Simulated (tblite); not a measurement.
Run report: C₄H₅NOS, geometry relaxation

The run: geometry relaxation of C₄H₅NOS, SMILES N#CCC(=O)CS. Method and program: GFN2-xTB geometry optimisation, gas phase (tblite 0.8.0).

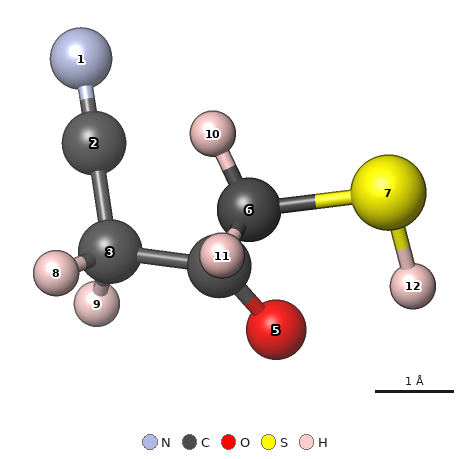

**Figure 1.** The input geometry (ball-and-stick view, seen at a tilt; atoms are numbered from 1 in the order of the input). Bond lengths as drawn: C–C 1.48 to 1.51 Å, C–H 1.09 to 1.10 Å, C–N 1.14 Å, C–O 1.24 Å, C–S 1.82 Å and H–S 1.35 Å.

**Input**
```
{"job": {"xc": "GFN2-xTB", "basis": "xTB", "kind": "relax"}, "charge": 0, "multiplicity": 1}
N     -2.760900     0.931100    -0.728900
C     -2.068500     0.212600    -0.172200
C     -1.154800    -0.676600     0.579200
C      0.243400    -0.563300     0.035700
O      0.805700    -1.569100    -0.410800
C      0.953200     0.760100     0.219500
S      2.286800     0.973100    -0.996300
H     -1.142900    -0.421400     1.646600
H     -1.492700    -1.715700     0.487300
H      0.256600     1.592100     0.110600
H      1.375100     0.787800     1.230000
H      2.700200    -0.311200    -0.965500
```

The first line tells a small driver script what to run in tblite; the rest is the geometry in Å.

Run on 1 CPU thread, shared host.

Command:
```bash
OMP_NUM_THREADS=1 python <driver script> task.json out
```

**The program's output**
```
step      E/eV     max force
  0    -579.03376    2.744
  1    -579.05539    3.180
  2    -579.11903    1.022
  3    -579.11596    1.575
  4    -579.13079    0.295
  5    -579.13536    0.220
  6    -579.13980    0.277
  7    -579.14198    0.174
  8    -579.14344    0.115
  9    -579.14434    0.108
 10    -579.14509    0.080
 11    -579.14585    0.079
 12    -579.14663    0.071
 13    -579.14732    0.090
 14    -579.14795    0.087
 15    -579.14867    0.078
 16    -579.14962    0.101
 17    -579.15078    0.095
 18    -579.15188    0.088
 19    -579.15269    0.068
 20    -579.15326    0.061
 21    -579.15378    0.069
 22    -579.15433    0.063
 23    -579.15482    0.053
 24    -579.15521    0.056
 25    -579.15559    0.055
 26    -579.15602    0.068
 27    -579.15652    0.079
 28    -579.15692    0.058
 29    -579.15719    0.039
 30    -579.15719    0.039
 31    -579.15732    0.038
 32    -579.15757    0.306
 33    -579.15792    0.162
 34    -579.15815    0.059
 35    -579.15837    0.041
 36    -579.15878    0.127
 37    -579.15906    0.111
 38    -579.15931    0.046
 39    -579.15955    0.048
 40    -579.15981    0.100
 41    -579.16013    0.109
 42    -579.16047    0.070
 43    -579.16082    0.056
 44    -579.16114    0.094
 45    -579.16142    0.102
 46    -579.16167    0.066
 47    -579.16188    0.044
 48    -579.16209    0.063
 49    -579.16229    0.082
 50    -579.16248    0.069
 51    -579.16268    0.040
 52    -579.16289    0.048
 53    -579.16312    0.069
 54    -579.16335    0.066
 55    -579.16360    0.049
 56    -579.16394    0.070
 57    -579.16445    0.112
 58    -579.16512    0.122
 59    -579.16584    0.095
 60    -579.16644    0.079
 61    -579.16681    0.050
 62    -579.16705    0.093
 63    -579.16748    0.056
 64    -579.16778    0.033
 65    -579.16810    0.047
 66    -579.16833    0.050
 67    -579.16858    0.048
 68    -579.16888    0.044
 69    -579.16920    0.043
 70    -579.16951    0.053
 71    -579.16969    0.052
 72    -579.16981    0.066
 73    -579.16996    0.031
 74    -579.17004    0.016
 75    -579.17010    0.014
 76    -579.17014    0.013
 77    -579.17017    0.015
 78    -579.17019    0.015
 79    -579.17021    0.013
 80    -579.17023    0.011
 81    -579.17024    0.010
 82    -579.17025    0.010
 83    -579.17027    0.012
 84    -579.17029    0.016
 85    -579.17034    0.020
 86    -579.17040    0.021
 87    -579.17048    0.032
 88    -579.17059    0.040
 89    -579.17076    0.041
 90    -579.17098    0.046
 91    -579.17121    0.043
 92    -579.17138    0.034
 93    -579.17152    0.039
 94    -579.17166    0.045
 95    -579.17180    0.042
 96    -579.17192    0.021
 97    -579.17200    0.023
 98    -579.17205    0.054
 99    -579.17210    0.032
100    -579.17216    0.034
101    -579.17240    0.077
102    -579.17262    0.048
103    -579.17286    0.086
104    -579.17296    0.087
105    -579.17324    0.056
106    -579.17338    0.029
107    -579.17364    0.052
108    -579.17382    0.035
109    -579.17389    0.082
110    -579.17399    0.027
111    -579.17406    0.050
112    -579.17414    0.027
113    -579.17432    0.030
114    -579.17447    0.046
115    -579.17467    0.052
116    -579.17483    0.049
117    -579.17500    0.041
118    -579.17518    0.037
119    -579.17536    0.035
120    -579.17551    0.036
121    -579.17556    0.069
122    -579.17584    0.034
123    -579.17607    0.030
124    -579.17647    0.035
125    -579.17668    0.041
126    -579.17683    0.067
127    -579.17705    0.027
128    -579.17715    0.026
129    -579.17720    0.023
130    -579.17724    0.024
131    -579.17729    0.019
132    -579.17732    0.016
133    -579.17735    0.017
134    -579.17737    0.010
135    -579.17738    0.009
136    -579.17740    0.009
137    -579.17741    0.007
138    -579.17742    0.007
139    -579.17742    0.007
140    -579.17743    0.005
141    -579.17743    0.003
```

**Trajectory as extended XYZ (Å, eV, eV/Å), 12 frames, from step=0 to step=141**
```
12
Properties=species:S:1:pos:R:3:forces:R:3 step=0 energy=-579.03376
N    -2.7609    0.9311   -0.7289    0.1730  -0.2190   0.0650
C    -2.0685    0.2126   -0.1722    0.5500  -0.4410   0.7530
C    -1.1548   -0.6766    0.5792   -0.8970   0.5740  -0.3840
C     0.2434   -0.5633    0.0357    1.5660  -2.1820  -0.5640
O     0.8057   -1.5691   -0.4108   -0.9410   2.0860   0.6560
C     0.9532    0.7601    0.2195   -0.4050  -0.2770  -0.0870
S     2.2868    0.9731   -0.9963    0.2660  -0.2090  -0.0380
H    -1.1429   -0.4214    1.6466   -0.1570   0.2100  -0.1860
H    -1.4927   -1.7157    0.4873   -0.0280   0.1310  -0.1280
H     0.2566    1.5921    0.1106    0.0460   0.0210  -0.0540
H     1.3751    0.7878    1.2300    0.0180  -0.0280  -0.0470
H     2.7002   -0.3112   -0.9655   -0.1910   0.3320   0.0130
12
Properties=species:S:1:pos:R:3:forces:R:3 step=12 energy=-579.14663
N    -2.7356    0.9064   -0.7114    0.0350   0.0190  -0.0310
C    -2.0292    0.2115   -0.1441   -0.0190   0.0110   0.0560
C    -1.1555   -0.6722    0.5861    0.0400  -0.0070  -0.0260
C     0.2730   -0.6002    0.0446   -0.0070  -0.0020   0.0520
O     0.8171   -1.5548   -0.4354   -0.0200   0.0090  -0.0130
C     0.9418    0.7427    0.2152   -0.0200  -0.0230  -0.0030
S     2.3052    0.9856   -0.9777   -0.0070   0.0120   0.0470
H    -1.1717   -0.3850    1.6430    0.0300  -0.0080  -0.0640
H    -1.5244   -1.6965    0.4745    0.0200   0.0090   0.0370
H     0.2414    1.5679    0.0859    0.0020  -0.0310  -0.0040
H     1.3666    0.7876    1.2242   -0.0490   0.0200  -0.0180
H     2.6726   -0.2936   -0.9697   -0.0050  -0.0100  -0.0330
12
Properties=species:S:1:pos:R:3:forces:R:3 step=25 energy=-579.15559
N    -2.6629    0.9347   -0.7202   -0.0050  -0.0260  -0.0020
C    -1.9988    0.2122   -0.1363   -0.0050   0.0470   0.0090
C    -1.1403   -0.6815    0.5999   -0.0120   0.0020   0.0000
C     0.2778   -0.6175    0.0389   -0.0050  -0.0110  -0.0540
O     0.8131   -1.5620   -0.4684    0.0240  -0.0080  -0.0100
C     0.9218    0.7326    0.2152   -0.0010   0.0080   0.0070
S     2.3428    1.0017   -0.8973    0.0350  -0.0210   0.0000
H    -1.1272   -0.3684    1.6474   -0.0390  -0.0310   0.0160
H    -1.5266   -1.7002    0.5140    0.0240  -0.0110   0.0250
H     0.2026    1.5311    0.0330    0.0110   0.0300  -0.0120
H     1.2763    0.8096    1.2474    0.0080   0.0190   0.0180
H     2.6226   -0.2931   -1.0384   -0.0330   0.0020   0.0040
12
Properties=species:S:1:pos:R:3:forces:R:3 step=38 energy=-579.15931
N    -2.6636    0.9264   -0.7192   -0.0400   0.0170  -0.0110
C    -1.9998    0.2101   -0.1281    0.0380  -0.0180   0.0170
C    -1.1362   -0.6826    0.6041    0.0100   0.0010  -0.0060
C     0.2801   -0.6086    0.0346   -0.0010  -0.0100   0.0340
O     0.8104   -1.5487   -0.4867    0.0130   0.0250  -0.0070
C     0.9256    0.7411    0.2183   -0.0170  -0.0060  -0.0100
S     2.3777    0.9873   -0.8603    0.0110   0.0120   0.0060
H    -1.1292   -0.3808    1.6552   -0.0070  -0.0150  -0.0110
H    -1.5124   -1.7050    0.5109    0.0090   0.0070   0.0140
H     0.2080    1.5351    0.0076    0.0330   0.0320  -0.0060
H     1.2594    0.8376    1.2565   -0.0400  -0.0170  -0.0100
H     2.5812   -0.3127   -1.0579   -0.0090  -0.0280  -0.0100
12
Properties=species:S:1:pos:R:3:forces:R:3 step=51 energy=-579.16268
N    -2.7001    0.9042   -0.6991   -0.0150   0.0110   0.0060
C    -2.0137    0.2014   -0.1173    0.0140   0.0140  -0.0350
C    -1.1299   -0.6817    0.6005   -0.0080   0.0050   0.0140
C     0.2827   -0.5895    0.0308    0.0000  -0.0080  -0.0230
O     0.8154   -1.5245   -0.4985    0.0070  -0.0070  -0.0150
C     0.9325    0.7573    0.2169    0.0060  -0.0100  -0.0050
S     2.4288    0.9567   -0.8118    0.0000  -0.0160   0.0220
H    -1.1292   -0.3923    1.6538    0.0110   0.0020   0.0350
H    -1.4909   -1.7086    0.4983    0.0010  -0.0070   0.0110
H     0.2413    1.5655   -0.0271   -0.0050  -0.0250  -0.0020
H     1.2282    0.8559    1.2660   -0.0150   0.0190  -0.0040
H     2.5360   -0.3451   -1.0774    0.0040   0.0220  -0.0050
12
Properties=species:S:1:pos:R:3:forces:R:3 step=64 energy=-579.16778
N    -2.7242    0.8965   -0.6597    0.0180   0.0000  -0.0030
C    -2.0155    0.1985   -0.0990    0.0080  -0.0200   0.0100
C    -1.1154   -0.6802    0.6068   -0.0010  -0.0020   0.0080
C     0.2868   -0.5915    0.0081   -0.0280   0.0070  -0.0040
O     0.8015   -1.5138   -0.5597   -0.0120   0.0130  -0.0060
C     0.9332    0.7536    0.2105   -0.0160  -0.0150   0.0050
S     2.5198    0.9169   -0.6765   -0.0140   0.0070   0.0110
H    -1.0909   -0.3786    1.6573   -0.0070  -0.0190   0.0050
H    -1.4796   -1.7080    0.5234    0.0030   0.0110   0.0000
H     0.2561    1.5434   -0.1235    0.0270   0.0040  -0.0180
H     1.1260    0.8980    1.2769    0.0090   0.0160  -0.0070
H     2.5034   -0.3356   -1.1294    0.0120  -0.0030  -0.0020
12
Properties=species:S:1:pos:R:3:forces:R:3 step=76 energy=-579.17014
N    -2.7278    0.8863   -0.6303    0.0060   0.0000   0.0060
C    -2.0190    0.1883   -0.0696   -0.0080   0.0020   0.0000
C    -1.1090   -0.6876    0.6253    0.0040   0.0040   0.0010
C     0.2771   -0.5848   -0.0080    0.0040   0.0030   0.0010
O     0.7654   -1.4870   -0.6287    0.0000  -0.0030  -0.0010
C     0.9328    0.7544    0.2044   -0.0060   0.0030  -0.0050
S     2.5921    0.8593   -0.5478   -0.0080   0.0040   0.0060
H    -1.0696   -0.3917    1.6764   -0.0040  -0.0080   0.0050
H    -1.4693   -1.7165    0.5416    0.0040   0.0060  -0.0040
H     0.2997    1.5333   -0.2294   -0.0050   0.0040  -0.0070
H     1.0377    0.9585    1.2716    0.0030  -0.0030  -0.0010
H     2.4909   -0.3133   -1.1704    0.0090  -0.0100   0.0000
12
Properties=species:S:1:pos:R:3:forces:R:3 step=89 energy=-579.17076
N    -2.7232    0.9072   -0.6034   -0.0140   0.0170  -0.0040
C    -2.0170    0.1984   -0.0533   -0.0020  -0.0110   0.0200
C    -1.1081   -0.6922    0.6235   -0.0060  -0.0010   0.0030
C     0.2756   -0.5825   -0.0116    0.0040  -0.0330  -0.0080
O     0.7659   -1.4882   -0.6256    0.0380  -0.0060  -0.0140
C     0.9253    0.7599    0.1913   -0.0130  -0.0030  -0.0050
S     2.5846    0.8678   -0.5586    0.0230  -0.0230  -0.0010
H    -1.0634   -0.4211    1.6809   -0.0100   0.0100   0.0050
H    -1.4684   -1.7194    0.5203   -0.0080   0.0050  -0.0030
H     0.2927    1.5308   -0.2561   -0.0190   0.0170   0.0050
H     1.0207    0.9731    1.2580    0.0120   0.0090  -0.0130
H     2.5164   -0.3346   -1.1302   -0.0050   0.0190   0.0150
12
Properties=species:S:1:pos:R:3:forces:R:3 step=102 energy=-579.17262
N    -2.7326    0.9800   -0.4527   -0.0010  -0.0040   0.0050
C    -2.0176    0.2278    0.0241   -0.0240   0.0220  -0.0170
C    -1.1004   -0.7156    0.6095    0.0340   0.0020  -0.0060
C     0.2755   -0.5868   -0.0413    0.0270  -0.0010  -0.0010
O     0.7880   -1.4901   -0.6417   -0.0300   0.0080   0.0370
C     0.8969    0.7748    0.1326    0.0180  -0.0190  -0.0170
S     2.6155    0.8478   -0.4790   -0.0210  -0.0370  -0.0130
H    -1.0207   -0.5084    1.6798   -0.0030  -0.0170   0.0110
H    -1.4783   -1.7304    0.4592    0.0010   0.0010  -0.0080
H     0.2975    1.5039   -0.4202    0.0000   0.0040  -0.0040
H     0.9033    1.0678    1.1830   -0.0120   0.0010   0.0130
H     2.5741   -0.3716   -1.0181    0.0110   0.0390   0.0000
12
Properties=species:S:1:pos:R:3:forces:R:3 step=115 energy=-579.17467
N    -2.7476    1.0480   -0.3012    0.0480  -0.0180   0.0110
C    -2.0158    0.2675    0.0994   -0.0170   0.0300  -0.0010
C    -1.0979   -0.7278    0.5915   -0.0160   0.0010  -0.0060
C     0.2827   -0.5957   -0.0472   -0.0040   0.0070  -0.0080
O     0.8207   -1.5177   -0.5940    0.0040   0.0040   0.0130
C     0.8774    0.7822    0.0740   -0.0100   0.0240   0.0130
S     2.6365    0.8414   -0.4113   -0.0180  -0.0100  -0.0020
H    -0.9995   -0.6130    1.6758   -0.0080  -0.0080  -0.0260
H    -1.4997   -1.7204    0.3689    0.0110  -0.0170   0.0150
H     0.3130    1.4624   -0.5722    0.0090  -0.0220  -0.0030
H     0.7980    1.1513    1.0975    0.0070   0.0010  -0.0020
H     2.6334   -0.3789   -0.9461   -0.0070   0.0100  -0.0050
12
Properties=species:S:1:pos:R:3:forces:R:3 step=128 energy=-579.17715
N    -2.6797    1.1570   -0.1485    0.0040   0.0020   0.0060
C    -1.9830    0.3142    0.1813   -0.0030  -0.0010  -0.0030
C    -1.1015   -0.7534    0.5749   -0.0010  -0.0090  -0.0020
C     0.2919   -0.6151   -0.0320    0.0000  -0.0090   0.0020
O     0.8751   -1.5527   -0.5002    0.0020  -0.0060  -0.0040
C     0.8409    0.7855    0.0144    0.0150  -0.0140  -0.0090
S     2.6293    0.8503   -0.3409    0.0150   0.0180  -0.0020
H    -0.9948   -0.7452    1.6644   -0.0150   0.0070   0.0110
H    -1.5300   -1.7134    0.2734   -0.0040  -0.0060  -0.0020
H     0.3126    1.3829   -0.7345   -0.0060   0.0150  -0.0200
H     0.6737    1.2448    0.9884    0.0050   0.0020   0.0170
H     2.6667   -0.3556   -0.9053   -0.0120   0.0010   0.0050
12
Properties=species:S:1:pos:R:3:forces:R:3 step=141 energy=-579.17743
N    -2.6715    1.1701   -0.1336    0.0000   0.0010  -0.0010
C    -1.9789    0.3194    0.1844    0.0000   0.0010   0.0010
C    -1.1024   -0.7558    0.5687    0.0010  -0.0020  -0.0020
C     0.2963   -0.6170   -0.0270    0.0010   0.0010   0.0010
O     0.8882   -1.5579   -0.4779   -0.0010   0.0000   0.0020
C     0.8389    0.7868    0.0080   -0.0010   0.0010  -0.0010
S     2.6221    0.8642   -0.3711    0.0000  -0.0010   0.0000
H    -1.0060   -0.7602    1.6596    0.0010   0.0020   0.0000
H    -1.5319   -1.7112    0.2540   -0.0010  -0.0030  -0.0010
H     0.2980    1.3816   -0.7347    0.0000   0.0010   0.0000
H     0.6809    1.2449    0.9849    0.0000   0.0010   0.0020
H     2.6676   -0.3658   -0.8801    0.0010   0.0000  -0.0010
```

**Results in brief**

| quantity | value |
| --- | --- |
| outcome | converged |
| total energy | −579.1774 eV |
| wall time | 0.73 s |
| peak memory | 0.18 GiB |

Hardware: one thread of Arm Neoverse V1. The machine was shared with other jobs.
